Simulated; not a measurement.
# Quasiparticle gap of Cs4Cd3PbCl12 (ordered model alloy, started on the CsPbCl3 lattice) (Im-3m)

How far does one-shot GW move the LDA gap of Cs4Cd3PbCl12 (ordered model alloy, started on the CsPbCl3 lattice) (Im-3m)?

Program: an electronic-structure code. Level of theory: LDA, then G0W0 on it, plane waves, PAW. Results are calculated unless marked as measured.

## 1. Set-up

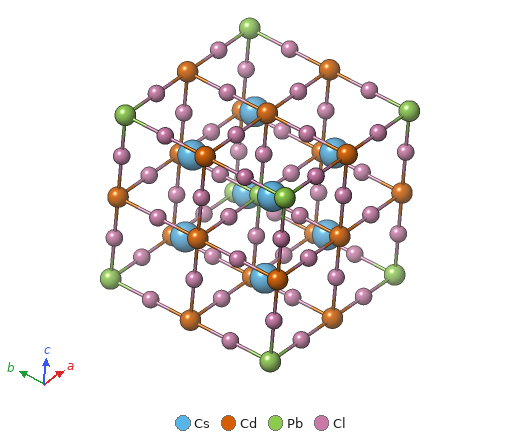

Start, viewed from a free direction; caesium blue, cadmium orange, lead green, chlorine pink. This picture shows the conventional cell, with its axes. Some periodic images of atoms are drawn too.

The start is a generated structure, not a measured one. Spin-orbit coupling is left out unless a step names it.

The logs state that the PAW files were generated under PBE.

## 2. Relaxation

The structure is relaxed first.

This step: DFT, LDA, plane waves, PAW; PAW set soft_1.

Contents of input.yaml:

```yaml
crystal:
  lattice:
    - [-5.5998970888, 5.5998970888, 5.5998970888]
    - [5.5998970888, -5.5998970888, 5.5998970888]
    - [5.5998970888, 5.5998970888, -5.5998970888]
  atoms:
    - { symbol: Cs, position: [0.0, 0.0, 0.0] }
    - { symbol: Cs, position: [0.5, 0.5, 0.0] }
    - { symbol: Cs, position: [0.5, 0.0, 0.5] }
    - { symbol: Cs, position: [0.0, 0.5, 0.5] }
    - { symbol: Cd, position: [0.5, 0.5, 0.5] }
    - { symbol: Pb, position: [0.0, 0.0, 0.5] }
    - { symbol: Cd, position: [0.0, 0.5, 0.0] }
    - { symbol: Cd, position: [0.5, 0.0, 0.0] }
    - { symbol: Cl, position: [0.25, 0.25, 0.5] }
    - { symbol: Cl, position: [0.75, 0.75, 0.5] }
    - { symbol: Cl, position: [0.75, 0.25, 0.0] }
    - { symbol: Cl, position: [0.25, 0.75, 0.0] }
    - { symbol: Cl, position: [0.5, 0.25, 0.25] }
    - { symbol: Cl, position: [0.0, 0.75, 0.25] }
    - { symbol: Cl, position: [0.0, 0.25, 0.75] }
    - { symbol: Cl, position: [0.5, 0.75, 0.75] }
    - { symbol: Cl, position: [0.25, 0.5, 0.25] }
    - { symbol: Cl, position: [0.75, 0.0, 0.25] }
    - { symbol: Cl, position: [0.75, 0.5, 0.75] }
    - { symbol: Cl, position: [0.25, 0.0, 0.75] }
kpoints:
  mp_grid: { grid: [2, 2, 2] }
hamiltonian:
  xc: lda
  pseudopotentials: { kind: paw, paw: { folder: soft_1 }, xc_functional: pbe }
scf:
  occupations: { method: fermi_dirac, width: 0.02 }
relax:
  f_tol: 0.02
  max_steps: 100
  cell: {}
```

Launch:

```bash
dft run input.yaml --threads 4 --pin off --max-ram 17510MiB --backend cpu --events-out ev --progress --plain --runs-dir out
```

Numbers of over 12 decimals in the logs are rounded to 6 here.

The program printed:

```text
Engine: dft, aarch64-unknown-linux-gnu
Pseudopotentials: kind: paw
Pseudopotential: Cs, paw, valence charge 9, recommended cutoff 420 eV (normal), soft_1/Cs.paw
Pseudopotential: Cd, paw, valence charge 20, recommended cutoff 420 eV (normal), soft_1/Cd.paw
Pseudopotential: Pb, paw, valence charge 14, recommended cutoff 420 eV (normal), soft_1/Pb.paw
Pseudopotential: Cl, paw, valence charge 7, recommended cutoff 420 eV (normal), soft_1/Cl.paw
Functional definition: SPW92
  exchange = slater_x
  correlation = pw_c
Crystal: 20 atoms, lattice volume = 702.425 Å³
Basis set: ecut = 420 eV, 13811 PW (Γ)
Bands: 117, of which v1, the nominal top of the filled ones, is band 97 counted from 1 (96 counted from 0)
Symmetry: 48 space group operations
Space group: Im-3m (ITA 229), of the structure as read, at distance tolerance 8.9e-5 Å
k-points: 3 of 8
Non-local potential: Cs, projectors of the file, l = 0: 3, l = 1: 2, l = 2: 2, l = 3: 2
Non-local potential: Cd, projectors of the file, l = 0: 3, l = 1: 2, l = 2: 2, l = 3: 1
Non-local potential: Pb, projectors of the file, l = 0: 2, l = 1: 2, l = 2: 2, l = 3: 1
Non-local potential: Cl, projectors of the file, l = 0: 2, l = 1: 2, l = 2: 1
PAW form: soft (Blöchl's): semilocal exchange-correlation on the pseudo side does not see the compensation charge
PAW frozen core: Cs, regenerated for the run's functional, and the local potential with it (the file was generated under x = pbe(κ = 0.804, μ = 0.219515), c = pbe(β = 0.066725))
PAW frozen core: Cd, regenerated for the run's functional, and the local potential with it (the file was generated under x = pbe(κ = 0.804, μ = 0.219515), c = pbe(β = 0.066725))
PAW frozen core: Pb, regenerated for the run's functional, and the local potential with it (the file was generated under x = pbe(κ = 0.804, μ = 0.219515), c = pbe(β = 0.066725))
PAW frozen core: Cl, regenerated for the run's functional, and the local potential with it (the file was generated under x = pbe(κ = 0.804, μ = 0.219515), c = pbe(β = 0.066725))
PAW one-centre angular grid: Cs, 194 points (default); XC on 64 Gauss nodes
PAW one-centre angular grid: Cd, 590 points (default); XC on 64 Gauss nodes
PAW one-centre angular grid: Pb, 590 points (default); XC on 64 Gauss nodes
PAW one-centre angular grid: Cl, 110 points (default); XC on 64 Gauss nodes
Initial density: superposition of atomic densities (chi_scale 0.1, normalization cell, long waves kept (reshape's long-wave potential 0.07 eV rms))
Initial wavefunctions: pseudopotential atomic-orbital guess
Functional: x = slater, c = lda
SCF iter   1: F=—  HF=-70543.685502 eV  |F-HF|=—  |Δ(HF+E_count)|=         —  Δρ=4.69e-2  dr2=2.84e1  ethr=3.10e-3  ⟨swp⟩=8.3  Hψ=1580  notcnv=0  defer=14
preconditioner: auto → Resta (q_TF=auto, 2.202 Å⁻¹)  ε∞=3.4  [insulator: Δε(μ)=0.487 eV  Ē_g=11.458 eV  σ=0.020 eV  W_gap=1.00  n_scr=134 (ndim 8)  ℏωp=17.8 eV  f_vac=0.031  D(μ)=0.00/eV (n_scr^D=0)  ε∞_Penn≈3.4]
SCF iter   2: F=—  HF=-70535.105865 eV  |F-HF|=—  |Δ(HF+E_count)|=    8.58e0  Δρ=1.26e-2  dr2=2.69e0  ethr=3.10e-3  ⟨swp⟩=5.0  Hψ=764  notcnv=0  defer=36
SCF iter   3: F=—  HF=-70534.065478 eV  |F-HF|=—  |Δ(HF+E_count)|=    1.04e0  Δρ=5.50e-3  dr2=6.73e-1  ethr=1.39e-3  ⟨swp⟩=4.0  Hψ=636  notcnv=0  defer=38
SCF iter   4: F=—  HF=-70533.723079 eV  |F-HF|=—  |Δ(HF+E_count)|=   3.42e-1  Δρ=2.08e-3  dr2=6.66e-2  ethr=3.47e-4  ⟨swp⟩=4.7  Hψ=646  notcnv=0  defer=40
SCF iter   5: F=—  HF=-70533.697432 eV  |F-HF|=—  |Δ(HF+E_count)|=   2.56e-2  Δρ=7.03e-4  dr2=5.90e-3  ethr=3.43e-5  ⟨swp⟩=3.3  Hψ=614  notcnv=0  defer=43
SCF iter   6: F=—  HF=-70533.696699 eV  |F-HF|=—  |Δ(HF+E_count)|=   7.33e-4  Δρ=1.85e-4  dr2=2.81e-4  ethr=3.04e-6  ⟨swp⟩=2.0  Hψ=465  notcnv=0  defer=43
SCF iter   7: F=—  HF=-70533.696755 eV  |F-HF|=—  |Δ(HF+E_count)|=   5.51e-5  Δρ=6.54e-5  dr2=3.08e-5  ethr=1.45e-7  ⟨swp⟩=2.0  Hψ=536  notcnv=0  defer=43
SCF iter   8: F=—  HF=-70533.697249 eV  |F-HF|=—  |Δ(HF+E_count)|=   4.94e-4  Δρ=1.90e-5  dr2=2.68e-6  ethr=1.59e-8  ⟨swp⟩=2.0  Hψ=599  notcnv=0  defer=43
SCF iter   9: F=—  HF=-70533.697249 eV  |F-HF|=—  |Δ(HF+E_count)|=   1.54e-7  Δρ=4.44e-6  dr2=1.44e-7  ethr=1.38e-9  ⟨swp⟩=2.0  Hψ=599  notcnv=0  defer=43
SCF iter  10: F=-70533.697249 eV  HF=-70533.697249 eV  |F-HF|=6.26e-9  |Δ(HF+E_count)|=   9.43e-8  Δρ=1.77e-6  dr2=2.46e-8  ethr=5.15e-11  ⟨swp⟩=5.0  Hψ=1114  notcnv=0
SCF 1 converged in 10 iterations: F = -70533.697249 eV  dr2 = 2.46e-8
  greatest PAW one-centre occupation: 1.000 electrons in one spin orbital (limit 2), on the Cd atom at site 7 (counted from 0), in its partial waves of l = 0
relax step   1: F+E_penalty+E_count = -70533.69724871 eV  Δ(F+E_penalty+E_count) = +0.000e0 eV  max|allowed force component| = 7.712e-1 eV/Å  Δτ_max = 0.0000 Å  P = -4.779 GPa  Ω = 702.425 Å³  (10 SCF iters, dr2 threshold 1.00e-7 eV, accepted)
[...]
relax step   2: F+E_penalty+E_count = -70536.22246229 eV  Δ(F+E_penalty+E_count) = -2.525e0 eV  max|allowed force component| = 2.695e-1 eV/Å  Δτ_max = 0.1035 Å  P = -2.530 GPa  Ω = 612.628 Å³  energy of the carried Pulay correction = +4.482e-3 eV  (6 SCF iters, dr2 threshold 2.00e-6 eV, accepted)
[...]
relax step   3: F+E_penalty+E_count = -70536.37056149 eV  Δ(F+E_penalty+E_count) = -1.481e-1 eV  max|allowed force component| = 2.947e-1 eV/Å  Δτ_max = 0.0419 Å  P = +2.700 GPa  Ω = 534.198 Å³  energy of the carried Pulay correction = +8.932e-3 eV  (6 SCF iters, dr2 threshold 2.00e-6 eV, accepted)
[...]
relax step   4: F+E_penalty+E_count = -70536.63482458 eV  Δ(F+E_penalty+E_count) = -2.643e-1 eV  max|allowed force component| = 9.660e-2 eV/Å  Δτ_max = 0.0260 Å  P = -0.205 GPa  Ω = 569.439 Å³  energy of the carried Pulay correction = +6.864e-3 eV  (6 SCF iters, dr2 threshold 2.00e-6 eV, accepted)
[...]
relax step   5: F+E_penalty+E_count = -70536.63815367 eV  Δ(F+E_penalty+E_count) = -3.329e-3 eV  max|allowed force component| = 5.207e-2 eV/Å  Δτ_max = 0.0137 Å  P = -0.066 GPa  Ω = 567.685 Å³  energy of the carried Pulay correction = +6.964e-3 eV  (4 SCF iters, dr2 threshold 5.83e-7 eV, accepted)
[...]
relax step   6: F+E_penalty+E_count = -70536.63918431 eV  Δ(F+E_penalty+E_count) = -1.031e-3 eV  max|allowed force component| = 1.139e-3 eV/Å  Δτ_max = 0.0052 Å  P = +0.006 GPa  Ω = 566.499 Å³  energy of the carried Pulay correction = +7.032e-3 eV  (5 SCF iters, dr2 threshold 1.69e-7 eV, accepted)
[...]
relax step   7: F+E_penalty+E_count = -70536.63343785 eV  Δ(F+E_penalty+E_count) = +5.746e-3 eV  max|allowed force component| = 1.187e-3 eV/Å  Δτ_max = 0.0000 Å  P = +0.002 GPa  Ω = 566.499 Å³  stress off target by 1.54e-3 GPa  SCF on the basis re-selected at this cell (its energy is not comparable with the rows above)  (6 SCF iters)
basis re-selected at this cell: Δ(F+E_penalty+E_count) = +5.746e-3 eV, ΔP = -0.005 GPa vs the last step (what re-selecting the basis moved, of the pressure what is left beyond the Pulay correction that the steps carried, after the strain that the cell walked since its last selection, with what the two solves' SCF thresholds leave and, on support functions, any second-order correction that the steps lacked; it is no measure of the basis error at this ecutwfc). The dense FFT grid was sized anew with the basis: this SCF ran on 64×64×64 points, the steps before it on 72×72×72, so part of this shift can come from that change (see relax.cell in the input reference). [rest of the remark cut]
SCF converged after 6 iterations
Free energy (F): -70536.633438 eV
Harris-Foulkes:  -70536.633438 eV  (|F-HF|=1.46e-11)
Internal energy: -70536.633438 eV  (E = F + TS)
E sigma→0 (E₀):  -70536.633438 eV
Fermi energy:    5.922385 eV
--- Per-component energies (eV) ---
  E_band       = -2047.794531
  E_kinetic    = 4030.967855
  E_local      = -19583.462401  (includes V_loc(G=0)·N_el)
  E_nonlocal   = 1192.576825
  E_hartree    = 8512.536551
  E_xc         = -2664.295895
  E_vxc        = -2677.763597  (∫ρ·V_xc dr)
  E_paw        = -49066.880977  (= ΣΔE_a)
  E_vpaw       = -2035.188939  (= ΣTr[D̂ρ^β])
  E_aug_tail   = 0.002210  (compensation charges beyond the density's cutoff)
  E_ewald      = -12963.667830
  E_core_change = 5.590226  (= ΣΔE_core)
  E_smearing   = -0.000000  (= −TS)
  E_closure    = 0.000000  (closes the sum)
  Σ components = -70536.633438   (vs F -70536.633438, Δ=0.00e0)
--- Forces (eV/Å), atoms counted from 1 ---
  atom   1  Cs    -0.00000000    -0.00000000     0.00000000
  atom   2  Cs    -0.00000000    -0.00000000     0.00000000
  atom   3  Cs    -0.00000000     0.00000000     0.00000000
  atom   4  Cs    -0.00000000     0.00000000    -0.00000000
  atom   5  Cd    -0.00000000    -0.00000000     0.00000000
  atom   6  Pb    -0.00000000    -0.00000000     0.00000000
  atom   7  Cd    -0.00000000    -0.00000000     0.00000000
  atom   8  Cd    -0.00000000    -0.00000000    -0.00000000
  atom   9  Cl     0.00000000    -0.00000000     0.00118650
  atom  10  Cl    -0.00000000    -0.00000000    -0.00118650
  atom  11  Cl    -0.00000000    -0.00000000     0.00000000
  atom  12  Cl    -0.00000000    -0.00000000     0.00000000
  atom  13  Cl     0.00000000    -0.00000000    -0.00000000
  atom  14  Cl    -0.00118650     0.00000000     0.00000000
  atom  15  Cl     0.00118650    -0.00000000    -0.00000000
  atom  16  Cl     0.00000000     0.00000000     0.00000000
  atom  17  Cl     0.00000000     0.00000000     0.00000000
  atom  18  Cl    -0.00000000    -0.00118650     0.00000000
  atom  19  Cl    -0.00000000     0.00000000    -0.00000000
  atom  20  Cl     0.00000000     0.00118650     0.00000000
  max |Σ_I F_I| component: 5.83e-18 eV/Å
--- Stress (GPa, compression-positive) ---
        0.001544      -0.000000       0.000000
        0.000000       0.001544      -0.000000
       -0.000000       0.000000       0.001544
  P = ⅓ Tr σ = 0.0015 GPa (0.015 kbar)
--- Relaxed structure (6 steps of the walk, 6 accepted, 1 SCFs on fresh bases) ---
  F+E_penalty+E_count = -70536.63343785 eV   max|allowed force component| = 1.187e-3 eV/Å   (the final SCF, on the basis selected at the relaxed cell)
  cell:  # Å, volume = 566.4993 Å³
    - [-5.212505, 5.212505, 5.212505]
    - [5.212505, -5.212505, 5.212505]
    - [5.212505, 5.212505, -5.212505]
  atoms:
    - { symbol: Cs, position: [0, 0, 1.2778331860269409e-19] }
    - { symbol: Cs, position: [0.5, 0.5, 1.2778331860269384e-19] }
    - { symbol: Cs, position: [0.5, 0, 0.5] }
    - { symbol: Cs, position: [0, 0.5, 0.5] }
    - { symbol: Cd, position: [0.5, 0.5, 0.5] }
    - { symbol: Pb, position: [0.0, 0.0, 0.5] }
    - { symbol: Cd, position: [0.0, 0.5, 0.0] }
    - { symbol: Cd, position: [0.5, 0.0, 0.0] }
    - { symbol: Cl, position: [0.261417, 0.261417, 0.5] }
    - { symbol: Cl, position: [0.738583, 0.738583, 0.5] }
    - { symbol: Cl, position: [0.75, 0.250000, 0.0] }
    - { symbol: Cl, position: [0.250000, 0.75, 0.0] }
    - { symbol: Cl, position: [0.5, 0.250000, 0.25] }
    - { symbol: Cl, position: [0.0, 0.738583, 0.238583] }
    - { symbol: Cl, position: [0.0, 0.261417, 0.761417] }
    - { symbol: Cl, position: [0.5, 0.750000, 0.750000] }
    - { symbol: Cl, position: [0.250000, 0.5, 0.25] }
    - { symbol: Cl, position: [0.738583, 0.0, 0.238583] }
    - { symbol: Cl, position: [0.750000, 0.5, 0.750000] }
    - { symbol: Cl, position: [0.261417, 0.0, 0.761417] }
```

It took 27 s on 4 threads of Arm Neoverse V1, shared host; peak memory 1.4 GiB.

The steps of the relaxation:

```csv
step,energy less that of the first step (eV),largest force component (eV/Å),pressure (GPa),volume (Å³)
1,0.0000,0.7712,-4.78,702.43
2,-2.5252,0.2695,-2.53,612.63
3,-2.6733,0.2947,2.70,534.20
4,-2.9376,0.0966,-0.21,569.44
5,-2.9409,0.0521,-0.07,567.69
6,-2.9419,0.0011,0.01,566.50
7*,-2.9362,0.0012,0.00,566.50
```

Relaxation steps marked * repeat the geometry before them on a plane-wave basis chosen anew for their cell, so energy and pressure can jump there.

Forces are held to the 48 operations that the run works with; a distortion that breaks them can't arise in this run.

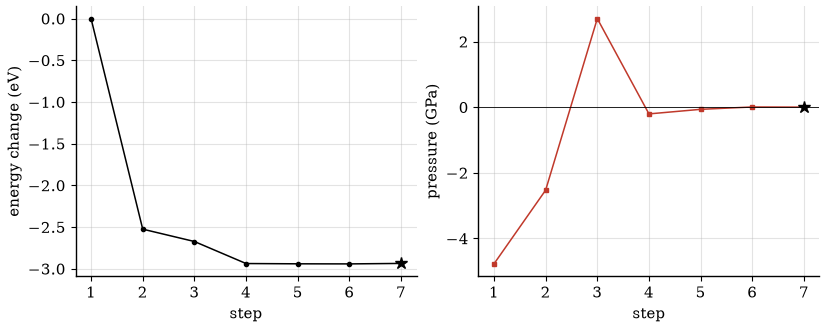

Energy and pressure along the relaxation. Stars mark steps on a basis chosen anew.

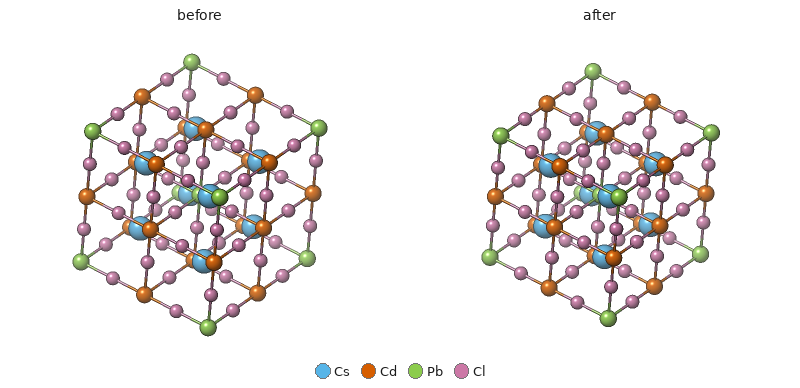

The structure before and after the relaxation, drawn at the same scale.

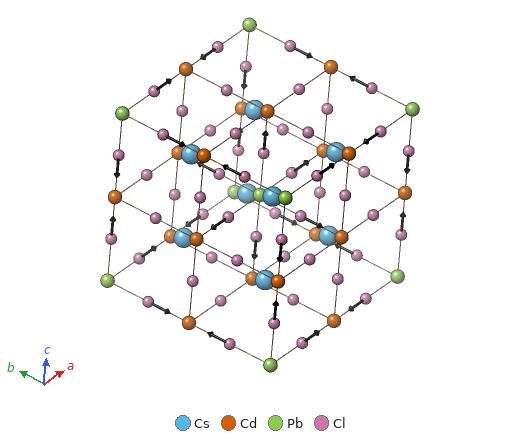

Displacements in the relaxation, exaggerated, measured against the changing cell; the longest in the cell stands for 0.12 Å. Some periodic images of atoms are drawn too.

```csv
"conventional cell, symmetrised",before,after,change
a (Å),11.200,10.425,-6.9 %
b (Å),11.200,10.425,-6.9 %
c (Å),11.200,10.425,-6.9 %
volume (Å³/atom),35.12,28.32,-19.4 %
```

The atoms that moved most (Å, as changes of fractional coordinates times the final cell):

```csv
atom,dx,dy,dz,length
Cl9,0.000,0.000,0.119,0.119
Cl15,0.119,0.000,0.000,0.119
Cl20,0.000,0.119,0.000,0.119
Cl14,-0.119,0.000,0.000,0.119
Cl18,0.000,-0.119,0.000,0.119
Cl10,0.000,0.000,-0.119,0.119
```

(Part 1 of 3 ends here.)

[Paths, hosts, dates, memory and timing lines, banners, echoed tables and standing remarks are left out of the program output.]

[Logs are printed without paths, hosts, clocks, repeated set-up lines and the standing remarks that a program may print on its own settings, such as how far it seeks lower states.]

[Runs of the session that timed out or met a known fault of the program may be left out.]

[Cells called generated may have been cut or substituted from an entry of the Crystallography Open Database or the Materials Project.]

[Hosts, paths, dates, database ids (printed as entryN), source tags and the programs' standing remarks are cut or masked in the printed files.]

[Where an RPA ε∞ is given, it is that of the G0W0 mesh and is not shown converged in it. Names of k-points follow the symmetry that the program found, which can be lower than the space group named. Band edges on a path are those of the sampled points; other points can move an edge, and change direct to indirect where valleys lie close.]

[Hybrid gaps are those of their k-mesh and are not shown converged in it.]
